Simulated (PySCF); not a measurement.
Excited-state calculation of C4H4N2OS

The run: excited-state calculation of C4H4N2OS. Method and program: TDDFT PBE0/def2-SVPD, vertical, gas phase, core orbitals frozen in the response (PySCF 2.14.0).

The geometry comes from this level: GFN2-xTB.

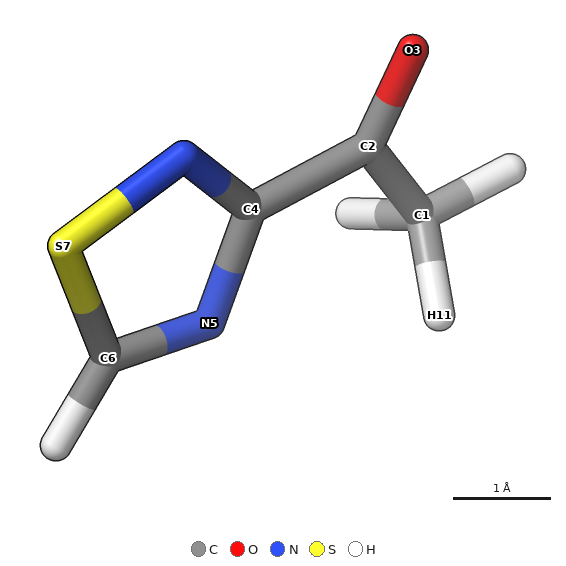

The structure as given in the input (stick view, seen at a tilt; atoms are numbered from 1 in the order of the input).

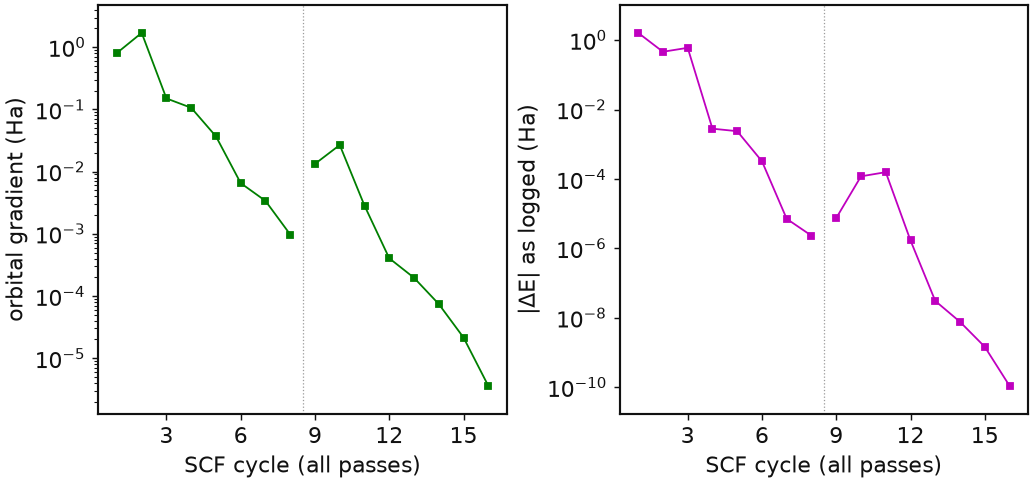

Convergence of the self-consistent field: orbital gradient and size of the energy change against the SCF cycle. The dotted line marks the change from a coarse to the final integration grid. The first 8 cycles use a coarse grid, the final grid takes over at cycle 9, and the field converges after 16 cycles in all.

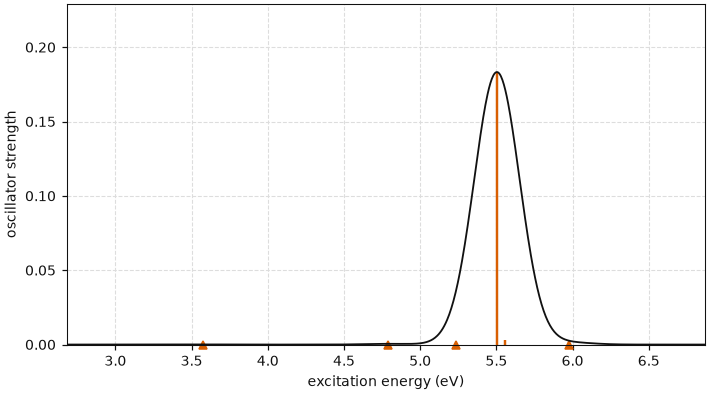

Computed excitations as sticks (degenerate states added up, dark ones marked on the axis), with a Gaussian envelope of 0.35 eV full width at half maximum, scaled to the tallest. Of the 6 states the lowest lies at 3.57 eV (f = 0.000); the strongest line is at 5.50 eV, or 225 nm (f = 0.183).

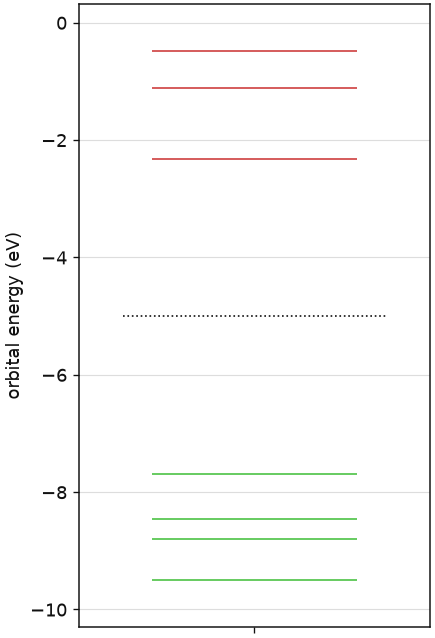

Orbital energies near the frontier; the dotted line parts filled from empty levels, and levels within 0.02 eV of each other stand side by side. Highest filled −7.68 eV, lowest empty −2.33 eV, 5.35 eV apart.

These pictures come from the run below.

The input
```
{"job": {"kind": "uv", "xc": "PBE0", "basis": "def2-SVPD", "nstates": 6, "ntriplets": 2}, "charge": 0, "multiplicity": 1}
C     -1.855136     0.386664    -0.250094
C     -0.997981    -0.259474     0.801026
O     -1.415838    -0.703380     1.839340
C      0.443738    -0.305232     0.438518
N      0.902341     0.314493    -0.678024
C      2.172922     0.144955    -0.776576
S      2.802323    -0.803969     0.535972
N      1.326152    -0.934921     1.176816
H     -1.805432    -0.203472    -1.162846
H     -2.882880     0.449443     0.095735
H     -1.469806     1.376715    -0.480191
H      2.780795     0.537492    -1.565702
```

The first line tells a small driver script what to run in PySCF; the rest is the geometry in Å.

Run as:
```bash
OMP_NUM_THREADS=1 python <driver script> task.json out
```

The program's output
```
coarse grid: 11664 points
cycle   1  E = -736.6334639803  dE =  1.624e+00  |g| = 8.078e-01  |ddm| = 5.997e+00
cycle   2  E = -736.1708229058  dE =  4.626e-01  |g| = 1.703e+00  |ddm| = 5.119e+00
cycle   3  E = -736.7729486506  dE = -6.021e-01  |g| = 1.501e-01  |ddm| = 3.952e+00
cycle   4  E = -736.7757686945  dE = -2.820e-03  |g| = 1.062e-01  |ddm| = 4.058e-01
cycle   5  E = -736.7781546520  dE = -2.386e-03  |g| = 3.688e-02  |ddm| = 2.176e-01
cycle   6  E = -736.7784790078  dE = -3.244e-04  |g| = 6.526e-03  |ddm| = 6.972e-02
cycle   7  E = -736.7784861332  dE = -7.125e-06  |g| = 3.381e-03  |ddm| = 1.217e-02
cycle   8  E = -736.7784884663  dE = -2.333e-06  |g| = 9.730e-04  |ddm| = 6.057e-03
final grid: 111264 points
cycle   9  E = -736.8619755677  dE = -7.513e-06  |g| = 1.331e-02  |ddm| = 1.058e-01
cycle  10  E = -736.8618559212  dE =  1.196e-04  |g| = 2.678e-02  |ddm| = 5.400e-02
cycle  11  E = -736.8620133872  dE = -1.575e-04  |g| = 2.835e-03  |ddm| = 4.034e-02
cycle  12  E = -736.8620150854  dE = -1.698e-06  |g| = 4.037e-04  |ddm| = 4.220e-03
cycle  13  E = -736.8620151161  dE = -3.078e-08  |g| = 1.961e-04  |ddm| = 8.976e-04
cycle  14  E = -736.8620151238  dE = -7.686e-09  |g| = 7.419e-05  |ddm| = 4.210e-04
cycle  15  E = -736.8620151253  dE = -1.468e-09  |g| = 2.146e-05  |ddm| = 1.584e-04
cycle  16  E = -736.8620151254  dE = -1.105e-10  |g| = 3.591e-06  |ddm| = 3.753e-05
converged SCF energy = -736.8620151254

Static polarisability (au): isotropic 79.478, principal 50.658 80.553 107.223

Singlet excitations
state   eV       nm        f      main configurations
  1   3.5727    347.0   0.00009   H->L 0.88, H->L+1 0.11
  2   4.7912    258.8   0.00050   H-2->L 0.95
  3   5.2381    236.7   0.00024   H->L+1 0.85, H->L 0.11
  4   5.5029    225.3   0.18328   H-1->L 0.92
  5   5.5584    223.1   0.00277   H-3->L 0.92
  6   5.9751    207.5   0.00144   H-2->L+1 0.95

Triplet excitations (Tamm-Dancoff, eV): 3.0609 3.7004
```

Results in brief

```csv
quantity,value
outcome,converged
total energy,−736.862015 hartree
HOMO,−7.68 eV
LUMO,−2.33 eV
dipole moment,4.42 D
mean polarisability,79.48 a.u.
lowest singlet excitation,3.57 eV
hardware,"1 CPU thread, shared host"
wall time,20 s
peak memory,0.83 GiB
```

Hardware used: one thread of Intel Xeon 6975P-C. The machine was shared with other jobs.
